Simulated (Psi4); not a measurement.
## B2H5: single-point calculation

B2H5, multiplicity 2, computed with MP2/jun-cc-pVTZ, UHF (Psi4 1.11).

The run did not end well. The geometry comes from this level: GFN2-xTB.

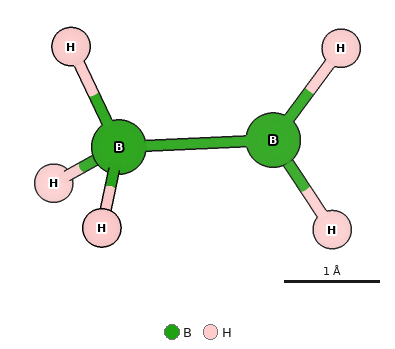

*The structure (ball-and-stick view, seen at a tilt).*

### Input (b2h5.in)
```
memory 1.6 GB

molecule {
  0 2
  B      0.210010    -0.813600     0.474350
  B     -0.119910     0.613520    -0.349380
  H      1.262150    -1.128320     0.968990
  H     -0.606320    -1.678230     0.657480
  H     -0.531530     0.371570    -1.495060
  H     -1.042200     1.230100     0.207460
  H      0.827810     1.404960    -0.463840
  symmetry c1
}

set globals {
  basis jun-cc-pVTZ
  reference uhf
  puream true
  scf_type df
  num_frozen_docc 2
  maxiter 150
}

energy_value, wavefunction = energy('mp2', return_wfn=True)
```

Run as:
```bash
psi4 -i b2h5.in -o b2h5.out -n 1
```

### Log
```
Psi4 1.11 release

   => Loading Basis Set <=

    Name: JUN-CC-PVTZ
    Role: ORBITAL
    Keyword: BASIS

         ---------------------------------------------------------
                                   SCF
                              UHF Reference
                        1 Threads,   1525 MiB Core
         ---------------------------------------------------------

  ==> Geometry <==

    Molecular point group: c1
    Full point group: C1

    Geometry (in Angstrom), charge = 0, multiplicity = 2:

       Center              X                  Y                   Z               Mass
    ------------   -----------------  -----------------  -----------------  -----------------
         B            0.176705533590    -0.739643472641     0.428156741183    11.009305360000
         B           -0.153214466410     0.687476527359    -0.395573258817    11.009305360000
         H            1.228845533590    -1.054363472641     0.922796741183     1.007825032230
         H           -0.639624466410    -1.604273472641     0.611286741183     1.007825032230
         H           -0.564834466410     0.445526527359    -1.541253258817     1.007825032230
         H           -1.075504466410     1.304056527359     0.161266741183     1.007825032230
         H            0.794505533590     1.478916527359    -0.510033258817     1.007825032230

  Running in c1 symmetry.

  Rotational constants: A =      2.83911  B =      0.61519  C =      0.57313 [cm^-1]
  Rotational constants: A =  85114.29438  B =  18442.84319  C =  17182.06856 [MHz]
  Nuclear repulsion =   26.045679649529131

  Charge       = 0
  Multiplicity = 2
  Electrons    = 15
  Nalpha       = 8
  Nbeta        = 7

  ==> Algorithm <==

  SCF Algorithm Type is DF.
  DIIS enabled.
  MOM disabled.
  Fractional occupation disabled.
  Guess Type is SAD.
  Energy threshold   = 1.00e-08
  Density threshold  = 1.00e-08
  Integral threshold = 1.00e-12

  ==> Primary Basis <==

  Basis Set: JUN-CC-PVTZ
    Blend: JUN-CC-PVTZ
    Number of shells: 56
    Number of basis functions: 148
    Number of Cartesian functions: 165
    Spherical Harmonics?: true
    Max angular momentum: 3

   => Loading Basis Set <=

    Name: (JUN-CC-PVTZ AUX)
    Role: JKFIT
    Keyword: DF_BASIS_SCF

  ==> Integral Setup <==

  DFHelper Memory: AOs need 0.061 GiB; user supplied 1.118 GiB.
  SCF_SUBTYPE=INCORE selected. In-core MEM_DF algorithm will be used.
  Using in-core AOs.

  ==> MemDFJK: Density-Fitted J/K Matrices <==

    J tasked:                   Yes
    K tasked:                   Yes
    wK tasked:                   No
    Memory [MiB]:              1144
    Algorithm:                 Core
    Schwarz Cutoff:           1E-12
    Mask sparsity (%):       0.1004
    Fitting Condition:        1E-10

   => Auxiliary Basis Set <=

  Basis Set: (JUN-CC-PVTZ AUX)
    Blend: JUN-CC-PVTZ-JKFIT
    Number of shells: 108
    Number of basis functions: 340
    Number of Cartesian functions: 407
    Spherical Harmonics?: true
    Max angular momentum: 4

  Minimum eigenvalue in the overlap matrix is 1.4717750068E-04.
  Reciprocal condition number of the overlap matrix is 1.8286300559E-05.
    Using symmetric orthogonalization.

  ==> Pre-Iterations <==

  SCF Guess: Superposition of Atomic Densities via on-the-fly atomic UHF (no occupation information).

   -------------------------
    Irrep   Nso     Nmo
   -------------------------
     A        148     148
   -------------------------
    Total     148     148
   -------------------------

  ==> Iterations <==

                           Total Energy        Delta E     RMS |[F,P]|

   @DF-UHF iter SAD:   -51.21441641133229   -5.12144e+01   0.00000e+00
   @DF-UHF iter   1:   -51.98658603016953   -7.72170e-01   2.12045e-03 ADIIS/DIIS
   @DF-UHF iter   2:   -52.06597996491044   -7.93939e-02   8.72511e-04 ADIIS/DIIS
   @DF-UHF iter   3:   -52.08268840834399   -1.67084e-02   3.47181e-04 ADIIS/DIIS
   @DF-UHF iter   4:   -52.09337218600236   -1.06838e-02   2.42683e-04 ADIIS/DIIS
   @DF-UHF iter   5:   -52.09839471301112   -5.02253e-03   1.54861e-04 ADIIS/DIIS
   @DF-UHF iter   6:   -52.10116115145973   -2.76644e-03   5.47309e-05 DIIS
   @DF-UHF iter   7:   -52.10135646334030   -1.95312e-04   2.85564e-05 DIIS
   @DF-UHF iter   8:   -52.10140403154301   -4.75682e-05   1.15573e-05 DIIS
   @DF-UHF iter   9:   -52.10141213692118   -8.10538e-06   7.00386e-06 DIIS
[... 131 lines of further cycles ...]
   @DF-UHF iter 141:   -52.10137408918466    4.81882e-07   1.36054e-06 DIIS
   @DF-UHF iter 142:   -52.10137508056624   -9.91382e-07   9.43526e-07 DIIS
   @DF-UHF iter 143:   -52.10137469008487    3.90481e-07   6.33306e-07 DIIS
   @DF-UHF iter 144:   -52.10137463905136    5.10335e-08   6.11442e-07 DIIS
   @DF-UHF iter 145:   -52.10137492774081   -2.88689e-07   6.34417e-07 DIIS
   @DF-UHF iter 146:   -52.10137451882785    4.08913e-07   8.03784e-07 DIIS
   @DF-UHF iter 147:   -52.10137485670583   -3.37878e-07   6.51512e-07 DIIS
   @DF-UHF iter 148:   -52.10137367071449    1.18599e-06   6.15143e-07 DIIS
   @DF-UHF iter 149:   -52.10137344222041    2.28494e-07   4.30813e-07 DIIS
   @DF-UHF iter 150:   -52.10137387978413   -4.37564e-07   4.26229e-07 DIIS

PsiException: Could not converge SCF iterations in 150 iterations.

  Failed to converge.

psi4.driver.p4util.exceptions.SCFConvergenceError: Could not converge SCF iterations in 150 iterations.

Printing out the relevant lines from the Psithon --> Python processed input file:
    core.set_global_option("REFERENCE", "uhf")
    core.set_global_option("PUREAM", "true")
    core.set_global_option("SCF_TYPE", "df")
    core.set_global_option("NUM_FROZEN_DOCC", 2)
    core.set_global_option("MAXITER", 150)
--> energy_value, wavefunction = energy('mp2', return_wfn=True)

!-------------------------------------------------------!
!                                                       !
!  Could not converge SCF iterations in 150 iterations. !
!                                                       !
!-------------------------------------------------------!

    Psi4 run time: 0:00:34.07
```

### What the run reported

- outcome: not converged
- hardware: 1 thread of AMD EPYC (Zen 3), 64 GiB of memory available, shared host
- wall time: 37 s
- peak memory: 0.25 GiB

The run did not converge: “Could not converge SCF iterations in 150 iterations.” Its last values are not results.
